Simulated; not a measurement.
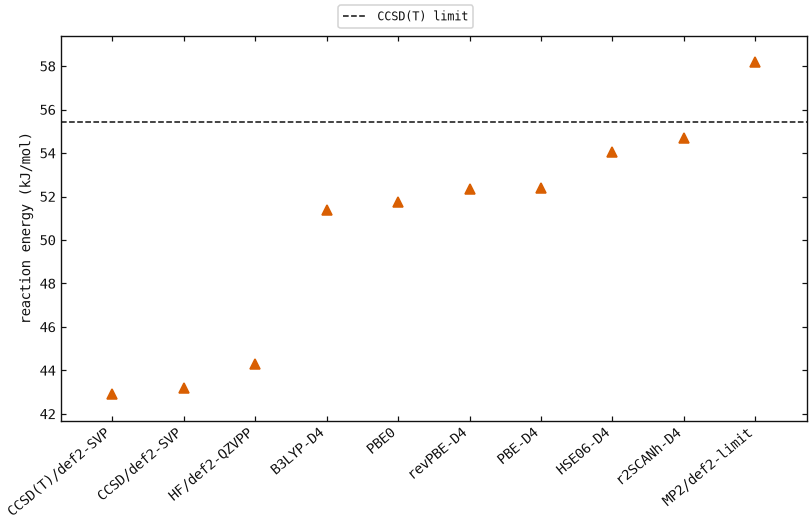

Electronic reaction energy of C₂H₈BNS (CCB(N)S) + CH₅N (CN) → C₃H₉N (CCNC) + BNH₄S (NBS) (SMILES in brackets) at several levels (functionals in def2-TZVPP unless a basis is named), isolated molecules at PBE0-D4 triple-zeta geometries, minima by their frequencies, no zero-point or thermal terms. The line is frozen-core CCSD(T) at the basis limit (MP2 extrapolated from triple and quadruple zeta, plus CCSD(T) less MP2 in a smaller set). No dispersion term is added to PBE0. The distance of CCSD(T)/def2-SVP and CCSD/def2-SVP to the limit includes basis error.

What do zero-point energy and temperature add?

Zero-point change −0.9 kJ/mol; at 298.15 K and 1 bar the CCSD(T) limit plus thermal terms gives an enthalpy of reaction of 52.8 and a free energy of 54.3 kJ/mol (harmonic PBE0-D4 modes, ideal gas).

Give the values.

| level | kJ/mol | less CCSD(T) limit |
| --- | --- | --- |
| CCSD(T)/def2-SVP | 42.9 | −12.5 |
| CCSD/def2-SVP | 43.2 | −12.3 |
| HF/def2-QZVPP | 44.3 | −11.2 |
| B3LYP-D4 | 51.4 | −4.1 |
| PBE0 | 51.8 | −3.7 |
| revPBE-D4 | 52.4 | −3.1 |
| PBE-D4 | 52.4 | −3.1 |
| HSE06-D4 | 54.0 | −1.4 |
| r2SCANh-D4 | 54.7 | −0.8 |
| MP2/def2-limit | 58.2 | 2.7 |
| CCSD(T) limit | 55.4 | 0.0 |

Known limits of this run: one conformer of each flexible molecule.
